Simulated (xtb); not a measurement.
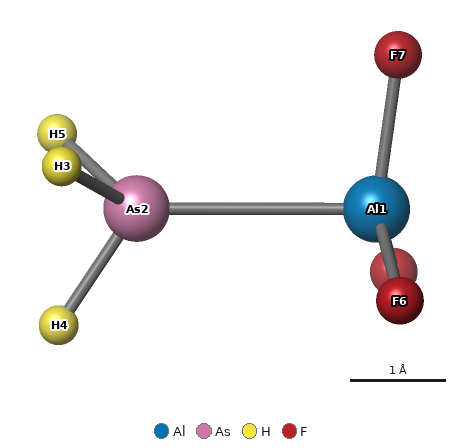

Fig. 1: The input geometry (ball-and-stick view, seen on its broad side; atoms are numbered from 1 in the order of the input). Sticks mark near contacts. Bond lengths as drawn: Al–As 2.53 Å, Al–F 1.65 Å and As–H 1.49 Å.

# Molecular dynamics, with input and output: AlAsH3F3

The run: molecular dynamics of AlAsH3F3 (Al(AsH3)F3). Method and program: GFN2-xTB (xtb 6.7.1).

The geometry was optimised with GFN2-xTB.

Output
```
* xtb version 6.7.1
   ID    Z sym.   atoms
    1   13 al     1
    2   33 as     2
    3    1 h      3-5
    4    9 f      6-8

           -------------------------------------------------
          |                Calculation Setup                |
           -------------------------------------------------

          program call               : xtb mol.coord -I xcontrol --md
          coordinate file            : mol.coord
          omp threads                :                     1

           -------------------------------------------------
          |                 G F N 2 - x T B                 |
           -------------------------------------------------

      * Hamiltonian:
        H0-scaling (s, p, d)           1.850000    2.230000    2.230000
        zeta-weighting                 0.500000
      * Dispersion:
        s8                             2.700000
        a1                             0.520000
        a2                             5.000000
        s9                             5.000000
      * Repulsion:
        kExp                           1.500000    1.000000
        rExp                           1.000000
      * Coulomb:
        alpha                          2.000000
        third order                    shell-resolved
        anisotropic                    true
        a3                             3.000000
        a5                             4.000000
        cn-shift                       1.200000
        cn-exp                         4.000000
        max-rad                        5.000000

          ...................................................
          :                      SETUP                      :
          :.................................................:
          :  # basis functions                  35          :
          :  # atomic orbitals                  33          :
          :  # shells                           15          :
          :  # electrons                        32          :
          :  max. iterations                   250          :
          :  Hamiltonian                  GFN2-xTB          :
          :  restarted?                      false          :
          :  GBSA solvation                  false          :
          :  PC potential                    false          :
          :  electronic temp.          300.0000000     K    :
          :  accuracy                    1.0000000          :
          :  -> integral cutoff          0.2500000E+02      :
          :  -> integral neglect         0.1000000E-07      :
          :  -> SCF convergence          0.1000000E-05 Eh   :
          :  -> wf. convergence          0.1000000E-03 e    :
          :  Broyden damping             0.4000000          :
          :  net charge                          0          :
          :  unpaired electrons                  0          :
          ...................................................

 iter      E             dE          RMSdq      gap      omega  full diag
   1    -19.4239800 -0.194240E+02  0.162E+01    6.36       0.0  T
   2    -19.4687132 -0.447332E-01  0.786E+00    6.43       1.0  T
   3    -19.4799332 -0.112200E-01  0.438E+00    6.55       1.0  T
   4    -19.4808729 -0.939728E-03  0.334E+00    6.57       1.0  T
   5    -19.4820308 -0.115785E-02  0.508E-01    6.59       1.0  T
   6    -19.4821030 -0.722191E-04  0.360E-01    6.60       1.0  T
   7    -19.4821378 -0.348216E-04  0.281E-01    6.60       1.0  T
   8    -19.4822131 -0.752921E-04  0.105E-01    6.60       1.0  T
   9    -19.4822256 -0.125215E-04  0.233E-02    6.60       1.5  T
  10    -19.4822262 -0.594486E-06  0.242E-03    6.60      14.6  T
  11    -19.4822262  0.630162E-08  0.298E-03    6.60      11.9  T
  12    -19.4822262 -0.856404E-08  0.478E-04    6.60      74.0  T
  13    -19.4822262 -0.195520E-09  0.178E-04    6.60     198.5  T

   *** convergence criteria satisfied after 13 iterations ***

         #    Occupation            Energy/Eh            Energy/eV
      -------------------------------------------------------------
         1        2.0000           -0.8111055             -22.0713
       ...           ...                  ...                  ...
        10        2.0000           -0.4993412             -13.5878
        11        2.0000           -0.4988452             -13.5743
        12        2.0000           -0.4988382             -13.5741
        13        2.0000           -0.4919904             -13.3877
        14        2.0000           -0.4919883             -13.3877
        15        2.0000           -0.4873487             -13.2614
        16        2.0000           -0.4618350             -12.5672 (HOMO)
        17                         -0.2191817              -5.9642 (LUMO)
        18                         -0.2191383              -5.9631
        19                         -0.1526503              -4.1538
        20                         -0.0944822              -2.5710
        21                         -0.0944560              -2.5703
       ...                                ...                  ...
        33                          1.2086450              32.8889
      -------------------------------------------------------------
                  HL-Gap            0.2426533 Eh            6.6029 eV
             Fermi-level           -0.3405084 Eh           -9.2657 eV

 SCC (total)                   0 d,  0 h,  0 min,  0.013 sec
 SCC setup                      ...        0 min,  0.000 sec (  1.016%)
 Dispersion                     ...        0 min,  0.000 sec (  0.378%)
 classical contributions        ...        0 min,  0.000 sec (  0.139%)
 integral evaluation            ...        0 min,  0.002 sec ( 15.911%)
 iterations                     ...        0 min,  0.007 sec ( 54.212%)
 molecular gradient             ...        0 min,  0.003 sec ( 26.582%)
 printout                       ...        0 min,  0.000 sec (  1.642%)

         :::::::::::::::::::::::::::::::::::::::::::::::::::::
         ::                     SUMMARY                     ::
         :::::::::::::::::::::::::::::::::::::::::::::::::::::
         :: total energy             -19.420793766376 Eh    ::
         :: gradient norm              0.000025345078 Eh/a0 ::
         :: HOMO-LUMO gap              6.602933319031 eV    ::
         ::.................................................::
         :: SCC energy               -19.482222172438 Eh    ::
         :: -> isotropic ES            0.089195226033 Eh    ::
         :: -> anisotropic ES          0.003848435366 Eh    ::
         :: -> anisotropic XC         -0.002272092535 Eh    ::
         :: -> dispersion             -0.004009800547 Eh    ::
         :: repulsion energy           0.061428406061 Eh    ::
         :: add. restraining           0.000000000000 Eh    ::
         :: total charge               0.000000000000 e     ::
         :::::::::::::::::::::::::::::::::::::::::::::::::::::

           -------------------------------------------------
          |                Property Printout                |
           -------------------------------------------------

    * Orbital Energies and Occupations

         #    Occupation            Energy/Eh            Energy/eV
      -------------------------------------------------------------
         1        2.0000           -0.8111055             -22.0713
       ...           ...                  ...                  ...
         4        2.0000           -0.6759892             -18.3946
         5        2.0000           -0.5383133             -14.6482
         6        2.0000           -0.5081537             -13.8276
         7        2.0000           -0.5081477             -13.8274
         8        2.0000           -0.5063987             -13.7798
         9        2.0000           -0.5063971             -13.7798
        10        2.0000           -0.4993412             -13.5878
        11        2.0000           -0.4988452             -13.5743
        12        2.0000           -0.4988382             -13.5741
        13        2.0000           -0.4919904             -13.3877
        14        2.0000           -0.4919883             -13.3877
        15        2.0000           -0.4873487             -13.2614
        16        2.0000           -0.4618350             -12.5672 (HOMO)
        17                         -0.2191817              -5.9642 (LUMO)
        18                         -0.2191383              -5.9631
        19                         -0.1526503              -4.1538
        20                         -0.0944822              -2.5710
        21                         -0.0944560              -2.5703
        22                         -0.0597038              -1.6246
        23                          0.0367383               0.9997
        24                          0.0368214               1.0020
        25                          0.1099989               2.9932
        26                          0.1831106               4.9827
        27                          0.1836401               4.9971
       ...                                ...                  ...
        33                          1.2086450              32.8889
      -------------------------------------------------------------
                  HL-Gap            0.2426533 Eh            6.6029 eV
             Fermi-level           -0.3405084 Eh           -9.2657 eV

     #   Z          covCN         q      C6AA      α(0)
     1  13 al       2.883     0.541    89.703    19.303
     2  33 as       3.785     0.180   209.032    26.494
     3   1 h        0.973     0.041     2.429     2.435
     4   1 h        0.973     0.041     2.429     2.436
     5   1 h        0.973     0.041     2.429     2.435
     6   9 f        0.672    -0.281    12.129     4.111
     7   9 f        0.672    -0.281    12.129     4.111
     8   9 f        0.672    -0.281    12.129     4.111

 Mol. C6AA /au·bohr⁶  :       1458.681721
 Mol. C8AA /au·bohr⁸  :      75322.935272
 Mol. α(0) /au        :         65.436949

Wiberg/Mayer (AO) data.
largest (>0.10) Wiberg bond orders for each atom

 ---------------------------------------------------------------------------
     #   Z sym  total        # sym  WBO       # sym  WBO       # sym  WBO
 ---------------------------------------------------------------------------
     1  13 al   3.954 --     7 f    1.146     6 f    1.146     8 f    1.146
                             2 as   0.367
     2  33 as   3.284 --     4 h    0.922     5 h    0.922     3 h    0.922
                             1 al   0.367
     3   1 h    0.998 --     2 as   0.922
     4   1 h    0.998 --     2 as   0.922
     5   1 h    0.998 --     2 as   0.922
     6   9 f    1.259 --     1 al   1.146
     7   9 f    1.259 --     1 al   1.146
     8   9 f    1.259 --     1 al   1.146
 ---------------------------------------------------------------------------

Topologies differ in total number of bonds
Writing topology from bond orders to xtbtopo.mol

molecular dipole:
                 x           y           z       tot (Debye)
 q only:        0.005      -0.012       1.986
   full:        0.005      -0.012       1.873       4.762
molecular quadrupole (traceless):
                xx          xy          yy          xz          yz          zz
 q only:       -0.693       0.001      -0.693       0.004      -0.008       1.386
  q+dip:       -0.069       0.001      -0.070      -0.001       0.003       0.140
   full:       -1.155       0.003      -1.156       0.007      -0.016       2.311

           -------------------------------------------------
          | TOTAL ENERGY              -19.420793766376 Eh   |
          | GRADIENT NORM               0.000025345078 Eh/α |
          | HOMO-LUMO GAP               6.602933319031 eV   |
           -------------------------------------------------
           -------------------------------------------------
          |               Molecular Dynamics                |
           -------------------------------------------------
 trajectories on xtb.trj or xtb.trj.<n>

 MD time /ps        :    0.20
 dt /fs             :    1.00
 SCC accuracy       :    2.00
 temperature /K     :  500.00
 max steps          :   200
 block length (av.) :  5000
 dumpstep(trj) /fs  :   20.00    20
 dumpstep(coords)/fs: 1000.00  1000
 H atoms mass (amu) :     1
 # deg. of freedom  :    24
 SHAKE off
         time (ps)    <Epot>      Ekin   <T>   T     Etot       error
      0    0.00      0.00000   0.0808    0.    0.   -19.34004   -0.0000
 average properties
 Epot               :  -19.293460303334076
 Epot (accurate SCC):  -19.388999943660483
 Ekin               :   3.6325290468598219E-002
 Etot               :  -19.257135012865476
 T                  :   955.88585920799687
 normal exit of md()

------------------------------------------------------------------------
------------------------------------------------------------------------
 total:
 *  cpu-time:     0 d,  0 h,  0 min,  2.016 sec
 * ratio c/w:     0.983 speedup
 SCF:
 *  cpu-time:     0 d,  0 h,  0 min,  0.013 sec
 * ratio c/w:     1.000 speedup
 MD:
 *  cpu-time:     0 d,  0 h,  0 min,  1.985 sec
 * ratio c/w:     0.983 speedup
```

Standard error
```
normal termination of xtb
```

Trajectory as extended XYZ (Å, eV, eV/Å), 10 frames, from step=0 to step=9
```
8
Properties=species:S:1:pos:R:3 step=0 time_fs=0.0 energy=-528.46672
Al   -0.0044    0.0101   -1.4866
As    0.0027   -0.0059    1.0392
H     0.7160    1.0093    1.8604
H     0.5351   -1.1387    1.8435
H    -1.2347    0.0918    1.8595
F     1.6269   -0.0419   -1.7097
F    -0.7751    1.4509   -1.6952
F    -0.8665   -1.3756   -1.7109
8
Properties=species:S:1:pos:R:3 step=1 time_fs=20.0 energy=-528.02211
Al   -0.0162   -0.0688   -1.5806
As    0.0327    0.0536    1.1145
H    -0.4316   -0.1994    2.6004
H     0.0983   -1.4090    1.0597
H    -1.3687   -0.1340    0.5681
F     1.6484   -0.0346   -1.8131
F    -0.7461    1.4273   -1.6088
F    -0.9252   -1.4421   -1.7919
8
Properties=species:S:1:pos:R:3 step=2 time_fs=40.0 energy=-527.63115
Al   -0.0152   -0.1240   -1.6308
As    0.0298    0.0819    1.2070
H    -1.1035   -0.8856    1.2464
H     0.7329   -0.7678    0.1124
H    -0.6306    0.5035   -0.0621
F     1.5849   -0.0458   -1.9083
F    -0.7119    1.3719   -1.5782
F    -0.9229   -1.4401   -1.8664
8
Properties=species:S:1:pos:R:3 step=3 time_fs=60.0 energy=-527.75147
Al   -0.0279   -0.1255   -1.6273
As    0.0208    0.0703    1.2994
H    -0.6387   -0.8358    0.3504
H     1.3111    0.0731    0.4829
H    -0.5633    1.5924    1.0853
F     1.5966   -0.0710   -2.0501
F    -0.7048    1.3858   -1.7399
F    -0.9467   -1.4849   -1.9650
8
Properties=species:S:1:pos:R:3 step=4 time_fs=80.0 energy=-527.53490
Al   -0.0199   -0.1187   -1.7022
As    0.0286    0.0498    1.4026
H    -0.5271    0.5974    0.1889
H     1.1385    1.0941    1.1806
H    -0.6961    1.4492    1.7192
F     1.5352   -0.1357   -2.1594
F    -0.7133    1.3787   -1.9196
F    -0.9088   -1.4637   -2.0380
8
Properties=species:S:1:pos:R:3 step=5 time_fs=100.0 energy=-527.46830
Al   -0.0624   -0.0524   -1.8543
As    0.0418    0.0558    1.4982
H    -0.3408    0.7652    0.2557
H     1.0243    1.1582    2.0324
H    -0.9170    0.3198    2.6465
F     1.5395   -0.2236   -2.2076
F    -0.7425    1.3878   -2.1167
F    -0.8673   -1.4553   -2.0510
8
Properties=species:S:1:pos:R:3 step=6 time_fs=120.0 energy=-527.52131
Al   -0.0668    0.0011   -2.0343
As    0.0766    0.0317    1.5979
H    -0.5208    0.9522    0.6233
H     0.3937    1.3407    2.3678
H    -1.3609    0.1495    1.9838
F     1.5555   -0.2949   -2.1843
F    -0.8185    1.4773   -2.3224
F    -0.8727   -1.4652   -2.0083
8
Properties=species:S:1:pos:R:3 step=7 time_fs=140.0 energy=-527.50316
Al   -0.0956    0.0378   -2.1858
As    0.0991    0.0177    1.6779
H     0.0893    0.3039    0.1985
H    -0.4424    1.2865    2.4616
H    -1.2228   -0.4365    1.8393
F     1.5217   -0.2984   -2.1447
F    -0.8297    1.4461   -2.5073
F    -0.8709   -1.3596   -1.9382
8
Properties=species:S:1:pos:R:3 step=8 time_fs=160.0 energy=-527.48910
Al   -0.0892    0.0564   -2.2183
As    0.1149   -0.0016    1.7501
H     0.3253   -0.0487    0.0638
H    -0.6769    1.1010    1.1287
H    -0.8337   -1.0418    1.4481
F     1.5234   -0.2386   -2.1322
F    -0.8351    1.4333   -2.7195
F    -0.9591   -1.2965   -1.8793
8
Properties=species:S:1:pos:R:3 step=9 time_fs=180.0 energy=-527.51233
Al   -0.1027    0.0562   -2.1539
As    0.1193   -0.0132    1.7662
H     1.2951   -0.4180    0.8722
H    -0.9862    0.4709    0.8413
H    -0.6003   -1.3744    1.5836
F     1.5642   -0.1369   -2.1608
F    -0.7937    1.3768   -2.9150
F    -1.0863   -1.2255   -1.8446
```

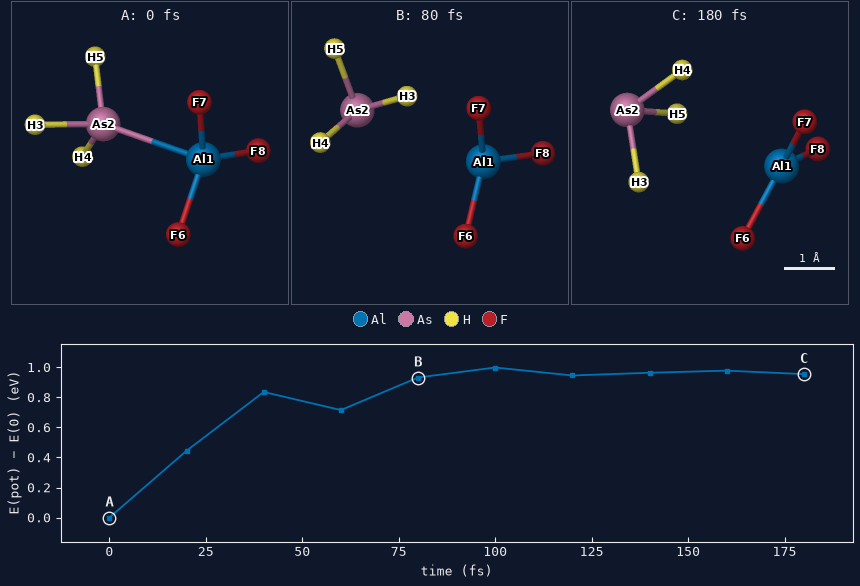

Fig. 2: Frames of the molecular dynamics (ball-and-stick, seen at a tilt) above the curves, on which the letters mark them. The trajectory kept here has 10 frames over 180 fs. The potential energy ends 0.954 eV above its first value. After an unweighted best fit of the last frame on the first, the root-mean-square displacement is 1.23 Å, and H4 has moved furthest (2.37 Å).

The run was set up as follows.

Input file (mol.coord)
```
$coord
     -0.008277000426      0.019086233859     -2.809304651391  al
      0.005102260536     -0.011149384135      1.963727799666  as
      1.353043905232      1.907243885801      3.515570893209  h
      1.011173552026     -2.151793343589      3.483691213486  h
     -2.333244846075      0.173495755502      3.513945728742  h
      3.074433226676     -0.079255113667     -3.230902549795  f
     -1.464783410981      2.741822531481     -3.203539315511  f
     -1.637409892466     -2.599450565251     -3.233151323883  f
$end
```

File .CHRG
```
0
```

File .UHF
```
0
```

File xcontrol
```
$md
   temp=500
   time=0.2
   step=1
   dump=20
   hmass=1
   shake=0
   nvt=false
$end
```

Run as:
```bash
xtb mol.coord -I xcontrol --md | tee run.log
```

Key numbers

- outcome: finished
- trajectory: 10 frames kept, 180 fs
- electrons treated: 32
- potential energy (first step): −19.420794 hartree
- dispersion energy (first step): −0.004010 hartree
- basis functions (first step): 35
- hardware: 1 thread of Intel Xeon @ 2.70GHz, 189 GiB of memory available, shared host
- wall time: 2.1 s
- peak memory: 0.072 GiB

Notes

Settings chosen away from the usual ones: method = gfn2-xtb; task = md; geo = {"prev": "A"}; x = {"md_temperature": 500, "md_time": 0.2, "time_step": 1, "md_dump": 20, "hydrogen_mass": 1, "shake": 0, "nvt": "false"}. So short a trajectory is not equilibrated.
